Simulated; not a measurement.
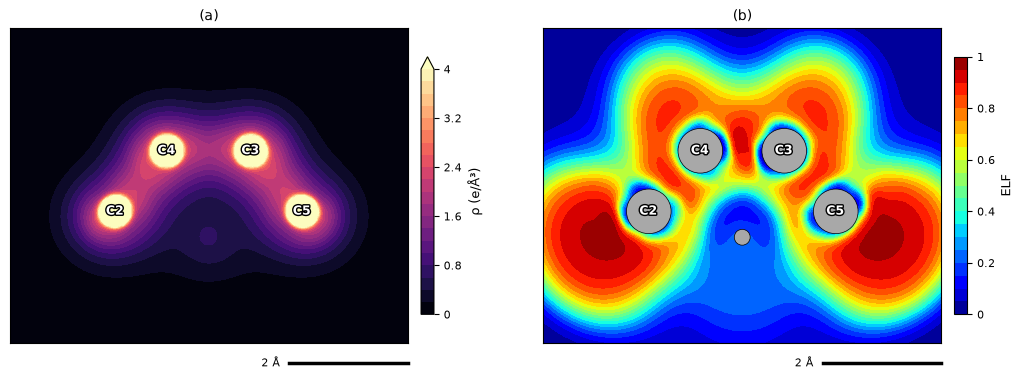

Figure 1: C4Co (charge −1). (a) electron density; (b) electron localisation function on the plane of atoms C2, C4 and C3. Grey discs cover the atomic cores in the ELF map.

Geometry: r2SCAN-D4/def2-SVPD.

Level of theory: RKS PBE0-D4/def2-TZVPD.

```xyz
5

Co   -1.0085   -0.1013    0.2518
C     0.0599   -1.6188    0.0485
C     0.5774    0.8321    0.0198
C     0.7926   -0.5318    0.3376
C    -0.4214    1.4198   -0.6577
```

Q: Interpret the plot.

A: The section cuts through C sites. C–C (1.34 Å): ρ at the midpoint is about 2.2 e/Å³; the ELF peaks at about 0.85 between the atoms (a short, multiple covalent bond). C–C (1.42 Å): ρ is about 1.8 e/Å³ halfway; the ELF peaks at about 0.90 between the atoms: localised, covalent bonding.

Time and hardware: the PBE0-D4/def2-TZVPD single point behind this (5 atoms in its input) took 5.5 s on 4 threads of Arm Neoverse N1. The host was shared, and the program was a development build.
